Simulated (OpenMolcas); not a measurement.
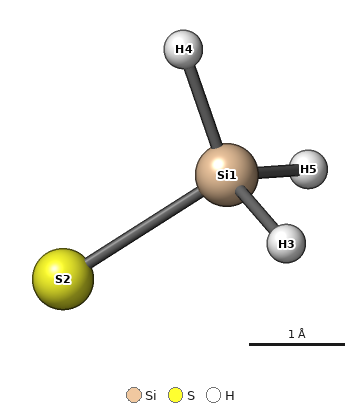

*The input geometry (ball-and-stick view, seen at an oblique angle; atoms are numbered from 1 in the order of the input).*

Bond lengths as drawn: H–Si 1.46 Å and S–Si 2.12 Å.

**Single-point calculation of SiH₃S**

- system: SiH₃S, multiplicity 2, SMILES [SiH3][S]
- method: HF/STO-3G, UHF (OpenMolcas 26.06)

The geometry comes from this level: GFN2-xTB.

Input file
```
* H3SSi Hartree-Fock

&GATEWAY
  BASLIB
  $CurrDir
  COORD
  5
  angstrom
  Si      -0.167770       0.029220      -0.022990
  S        1.896460      -0.340120       0.280510
  H       -0.884570      -0.664450       1.038200
  H       -0.497250      -0.498140      -1.340140
  H       -0.346870       1.473500       0.044420
  BASIS
  STO-3G
  GROUP
  NoSym

&SEWARD

&SCF
  UHF
  SPIN
  2
  SCRAMBLE
  0.25
  PRORBITALS
  1 1
```

Launch command:
```bash
export MOLCAS_MEM=1860
pymolcas step1.inp > step1.log
```

Log
```
--- Start Module: gateway ---

                                              &GATEWAY

                       available to each process: 1.9 GB of memory, 1 thread

 Basis Set     1 Label: SI.STO-3G
 Basis set is read from library:.
 basistype.tbl is not found

 Basis Set     2 Label: S.STO-3G
 Basis set is read from library:.
 basistype.tbl is not found

 Basis Set     3 Label: H.STO-3G
 Basis set is read from library:.
 basistype.tbl is not found

++    Symmetry information:
      ---------------------

                    Character Table for C1

                             E
                    a        1  x, y, xy, Rz, z, xz, Ry, yz, Rx, I
--

++    Basis set information:
      ----------------------

      Basis set label: SI.STO-3G.........

      Electronic valence basis set:
      ------------------
      Associated Effective Charge  14.000000 au
      Associated Actual Charge     14.000000 au
      Nuclear Model: Point charge

      Shell  nPrim  nBasis  Cartesian Spherical Contaminant
         s       9       3        X
         p       6       2        X

      Basis set label: S.STO-3G.........

      Electronic valence basis set:
      ------------------
      Associated Effective Charge  16.000000 au
      Associated Actual Charge     16.000000 au
      Nuclear Model: Point charge

      Shell  nPrim  nBasis  Cartesian Spherical Contaminant
         s       9       3        X
         p       6       2        X

      Basis set label: H.STO-3G.........

      Electronic valence basis set:
      ------------------
      Associated Effective Charge   1.000000 au
      Associated Actual Charge      1.000000 au
      Nuclear Model: Point charge

      Shell  nPrim  nBasis  Cartesian Spherical Contaminant
         s       3       1        X
--

++    Molecular structure info:
      -------------------------

                    ************************************************
                    **** Cartesian Coordinates / bohr, angstrom ****
                    ************************************************

     Center  Label                x              y              z                     x              y              z
        1      SI1             -0.317039       0.055218      -0.043445             -0.167770       0.029220      -0.022990
        2      S2               3.583790      -0.642734       0.530087              1.896460      -0.340120       0.280510
        3      H3              -1.671595      -1.255629       1.961914             -0.884570      -0.664450       1.038200
        4      H4              -0.939666      -0.941348      -2.532498             -0.497250      -0.498140      -1.340140
        5      H5              -0.655489       2.784511       0.083942             -0.346870       1.473500       0.044420

                    ***************************************
                    *    InterNuclear Distances / bohr    *
                    ***************************************

               1 SI1           2 S2            3 H3            4 H4            5 H5
    1 SI1      0.000000
    2 S2       4.004066        0.000000
    3 H3       2.752199        5.481317        0.000000
    4 H4       2.752488        5.470855        4.564452        0.000000
    5 H5       2.753147        5.469602        4.569681        4.561638        0.000000

                    *******************************************
                    *    InterNuclear Distances / angstrom    *
                    *******************************************

               1 SI1           2 S2            3 H3            4 H4            5 H5
    1 SI1      0.000000
    2 S2       2.118860        0.000000
    3 H3       1.456401        2.900588        0.000000
    4 H4       1.456554        2.895052        2.415404        0.000000
    5 H5       1.456903        2.894389        2.418171        2.413915        0.000000

                    **************************************
                    *    Valence Bond Angles / degree    *
                    **************************************
                          Atom centers                 Phi
                      3 H3       1 SI1      4 H4       112.03
                      3 H3       1 SI1      5 H5       112.21
                      4 H4       1 SI1      5 H5       111.90
--

            Nuclear Potential Energy             80.62736165 au

--- Stop Module: gateway /rc=_RC_ALL_IS_WELL_ ---

--- Start Module: seward ---

                                              &SEWARD

                       available to each process: 1.9 GB of memory, 1 thread

               SEWARD will generate:
                  Multipole Moment integrals up to order  2
                  Kinetic Energy integrals
                  Nuclear Attraction integrals (point charge)
                  One-Electron Hamiltonian integrals
                  Velocity integrals
                  Orbital angular momentum around (  1.6264  -0.2924   0.2420 )
                  Velocity quadrupole around (  1.6264  -0.2924   0.2420 )
                  Two-Electron Repulsion integrals

                   Integrals are discarded if absolute value <: 1.00E-14
                   Integral cutoff threshold is set to       <: 1.00E-16

            Nuclear Potential Energy             80.62736165 au

      Basis set specifications :
      Symmetry species         a
      Basis functions           21

--- Stop Module: seward /rc=_RC_ALL_IS_WELL_ ---

--- Start Module: scf ---

                                                &SCF

                       available to each process: 1.9 GB of memory, 1 thread

++    Input section:
      --------------

      Header of the integral files:

      Cartesian coordinates in angstrom:
      -----------------------------------------------------
      No.  Label        X            Y            Z
      -----------------------------------------------------
       1   SI1       -0.16777000   0.02922000  -0.02299000
       2   S2         1.89646000  -0.34012000   0.28051000
       3   H3        -0.88457000  -0.66445000   1.03820000
       4   H4        -0.49725000  -0.49814000  -1.34014000
       5   H5        -0.34687000   1.47350000   0.04442000
      -----------------------------------------------------
      Nuclear repulsion energy =   80.62736165
--

++    Orbital specifications:
      -----------------------

      Symmetry species               1
                                     a
      Frozen orbitals                0
      Occupied orbitals alpha       17
      Occupied orbitals beta        16
      Secondary orbitals alpha       4
      Secondary orbitals beta        5
      Deleted orbitals               0
      Total number of orbitals      21
      Number of basis functions     21
--

      Molecular charge                           0.000

++    Optimization specifications:
      ----------------------------

      SCF Algorithm: Conventional USCF
      D(i)-D(i-1) density differences are used
      Number of density matrices in core                 5
      Maximum number of NDDO SCF iterations            400
      Maximum number of HF SCF iterations              400
      Threshold for SCF energy change             1.00E-09
      Threshold for density matrix                1.00E-04
      Threshold for Fock matrix                   1.50E-04
      Threshold for linear dependence             1.00E-09
      Threshold at which DIIS is turned on        1.50E-01
      Maximum depth in the DIIS procedure                5
      Maximum depth in the BFGS Hessian update          30
      Threshold at which QNR/C2DIIS is turned on  7.50E-02
      Threshold for Norm(delta) (QNR/C2DIIS)      1.00E-03
      All orbitals punched on: UHFORB
--

      Input vectors read from INPORB
      Orbital file label: *Guess orbitals
      Start orbitals are scrambled in order to introduce symmetry breaking

++ Convergence information
                               UHF SCF        iterations: Energy and convergence statistics

Iter     Tot. SCF        One-elec.       Two-elec.     Energy      Max Dij or  Max Fij      DNorm      TNorm      AccCon     Time
         Energy          Energy          Energy        Change      Delta Norm                                                in Sec.
   1  -680.401066809 -1107.980089502   346.951661043   0.00E+00    6.25E-01*   1.28E-01*    8.96E+00   9.95E+01   None         0.
   2  -679.640265523 -1107.824284472   347.556657298   7.61E-01*   3.10E-01*   4.13E-01*    4.86E+00   9.95E+01   EDIIS        0.
   3  -680.511450791 -1108.758613368   347.619800926  -8.71E-01*   4.42E-02*   1.61E-02*    1.13E+00   9.95E+01   EDIIS        0.
   4  -680.513087540 -1108.616272334   347.475823143  -1.64E-03*   1.76E-02*   8.14E-03*    1.60E-01   9.95E+01   c2DIIS       0.
   5  -680.513324578 -1108.630846169   347.490159941  -2.37E-04*   1.26E-02*   3.29E-03*    5.62E-02   9.95E+01   QNRc2DIIS    0.
   6  -680.513372676 -1108.626742313   347.486007987  -4.81E-05*   1.72E-02*   1.64E-03*    2.73E-02   9.95E+01   QNRc2DIIS    0.
   7  -680.513397617 -1108.626312526   347.485553258  -2.49E-05*   1.73E-03*   4.34E-04*    3.59E-02   9.95E+01   QNRc2DIIS    0.
   8  -680.513398485 -1108.626191060   347.485430924  -8.67E-07*   3.13E-03*   2.87E-04*    3.32E-03   9.95E+01   QNRc2DIIS    0.
   9  -680.513399253 -1108.626615483   347.485854579  -7.68E-07*   3.67E-04    3.08E-05     6.35E-03   9.95E+01   QNRc2DIIS    0.
  10  -680.513399269 -1108.626503006   347.485742086  -1.63E-08*   1.04E-04    7.57E-06     6.80E-04   9.95E+01   QNRc2DIIS    0.
  11  -680.513399271 -1108.626516334   347.485755412  -1.65E-09*   1.82E-04    7.14E-06     1.76E-04   9.95E+01   QNRc2DIIS    0.
  12  -680.513399272 -1108.626514493   347.485753570  -8.68E-10    3.12E-05    7.13E-06     3.07E-04   9.95E+01   QNRc2DIIS    0.

       Convergence after  12 Iterations
--

 *****************************************************************************************************************************
 *                                             SCF/KS-DFT Program, Final results                                             *
 *                                                       Final Results                                                       *
 *****************************************************************************************************************************

::    Total SCF energy                               -680.5133992719
      One-electron energy                           -1108.6265144926
      Two-electron energy                             347.4857535699
      Nuclear repulsion energy                         80.6273616509
      Kinetic energy (interpolated)                   672.2632714543
      Virial theorem                                    1.0122721680
      Total spin, S(S+1)                                0.7536756950
      Total spin, S                                     0.5018361618
      Max non-diagonal density matrix element           0.0000167130
      Max non-diagonal Fock matrix element              0.0000033926

      All orbitals with orbital energies smaller than  E(LUMO)+0.5 are printed

++    Molecular orbitals:
      -------------------

      Title: UHF orbitals (alpha)

      Molecular orbitals for symmetry species 1: a

          Orbital            1         2         3         4         5         6         7         8         9        10
          Energy          -90.6506  -67.9814   -8.5753   -6.2247   -6.2028   -6.1974   -5.9681   -3.9934   -3.9928   -3.9928
          Occ. No.          1.0000    1.0000    1.0000    1.0000    1.0000    1.0000    1.0000    1.0000    1.0000    1.0000

          Orbital           11        12        13        14        15        16        17        18        19        20
          Energy           -0.8685   -0.6594   -0.4577   -0.4494   -0.3343   -0.3182   -0.2574    0.4256    0.5078    0.5678
          Occ. No.          1.0000    1.0000    1.0000    1.0000    1.0000    1.0000    1.0000    0.0000    0.0000    0.0000

          Orbital           21
          Energy            0.5738
          Occ. No.          0.0000

--

      All orbitals with orbital energies smaller than  E(LUMO)+0.5 are printed

++    Molecular orbitals:
      -------------------

      Title: UHF orbitals (beta)

      Molecular orbitals for symmetry species 1: a

          Orbital            1         2         3         4         5         6         7         8         9        10
          Energy          -90.6408  -67.9822   -8.5612   -6.1947   -6.1916   -6.1722   -5.9695   -3.9964   -3.9942   -3.9936
          Occ. No.          1.0000    1.0000    1.0000    1.0000    1.0000    1.0000    1.0000    1.0000    1.0000    1.0000

          Orbital           11        12        13        14        15        16        17        18        19        20
          Energy           -0.7833   -0.6292   -0.4476   -0.4445   -0.3064   -0.2233    0.2241    0.4451    0.5099    0.5720
          Occ. No.          1.0000    1.0000    1.0000    1.0000    1.0000    1.0000    0.0000    0.0000    0.0000    0.0000

          Orbital           21
          Energy            0.5777
          Occ. No.          0.0000

--

++    Molecular charges:
      ------------------

      Mulliken charges per centre and basis function type
      ---------------------------------------------------

                            SI1                     S2                      H3                      H4                      H5
                     alpha        beta       alpha        beta       alpha        beta       alpha        beta       alpha        beta
      1s           2.5907      2.6102      2.9822      2.9690      0.5768      0.5753      0.5818      0.5667      0.5855      0.5596
      2px          1.3394      1.3889      1.6439      1.5826      0.0000      0.0000      0.0000      0.0000      0.0000      0.0000
      2pz          1.3724      1.3814      1.9803      1.8396      0.0000      0.0000      0.0000      0.0000      0.0000      0.0000
      2py          1.3685      1.3852      1.9785      1.1415      0.0000      0.0000      0.0000      0.0000      0.0000      0.0000
      Total        6.6710      6.7657      8.5849      7.5327      0.5768      0.5753      0.5818      0.5667      0.5855      0.5596
      Total             13.4367                 16.1176                  1.1521                  1.1485                  1.1450

      Charge            0.5633                 -0.1176                 -0.1521                 -0.1485                 -0.1450

      Total electronic charge=   33.000000

      Total            charge=   -0.000000
--

++    Molecular orbitals:
      -------------------

      Title: Natural orbitals

      Molecular orbitals for symmetry species 1: a

          Orbital            1         2         3         4         5         6         7         8         9        10
          Energy          -90.6457  -67.9818   -8.5681   -6.1953   -6.1986   -6.1941   -5.9687   -3.9948   -3.9935   -3.9930
          Occ. No.          2.0000    2.0000    2.0000    2.0000    2.0000    2.0000    2.0000    2.0000    2.0000    2.0000

          Orbital           11        12        13        14        15        16        17        18        19        20
          Energy           -0.5813   -0.4788   -0.4304   -0.4467   -0.4693   -0.5243   -0.0480    0.4346    0.5612    0.5586
          Occ. No.          2.0000    2.0000    2.0000    2.0000    1.9999    1.9983    1.0000    0.0017    0.0001    0.0000

          Orbital           21
          Energy            0.5324
          Occ. No.          0.0000

--

++    Molecular properties:
      ---------------------

      Charge (e):
                      =   -0.0000
      Dipole Moment (debye):
      Origin of the operator (angstrom)=    0.8607   -0.1547    0.1281
                   X= -1.1240E+00               Y=  2.4591E-01               Z= -1.8215E-01           Total=  1.1649E+00
      Quadrupole Moment (debye*angstrom):
      Origin of the operator (angstrom)=    0.8607   -0.1547    0.1281
                  XX= -2.5697E+01              XY=  1.5220E-01              XZ=  7.7210E-02              YY= -2.3833E+01
                  YZ=  6.4159E-01              ZZ= -2.5189E+01
      In traceless form (debye*angstrom)
                  XX= -1.1861E+00              XY=  2.2831E-01              XZ=  1.1581E-01              YY=  1.6101E+00
                  YZ=  9.6239E-01              ZZ= -4.2396E-01
--

--- Stop Module: scf /rc=_RC_ALL_IS_WELL_ ---

.##################.
.# Happy landing! #.
.##################.

    Timing: Wall=1.52 User=1.14 System=0.37
```

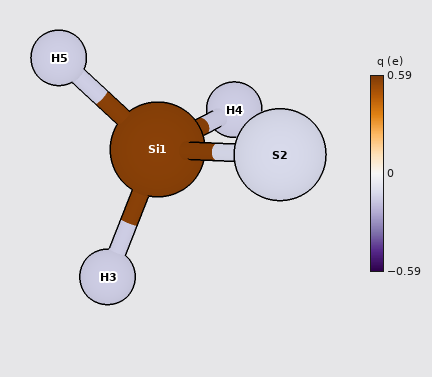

*Mulliken charges, as the colour of each atom (ball-and-stick view, seen at a tilt; atoms are numbered from 1 in the order of the input).*

By element: Si +0.56, S −0.12 and H −0.15 to −0.14 e.

Summary

| quantity | value |
| --- | --- |
| outcome | converged |
| total energy | −680.513399 hartree |
| basis functions | 21 |
| ⟨S²⟩ | 0.754 |
| dipole moment | 1.16 debye |
| hardware | 1 thread of Arm Neoverse V1, 24 GiB of memory available, shared host |
| wall time | 1.7 s |
| peak memory | 0.37 GiB |
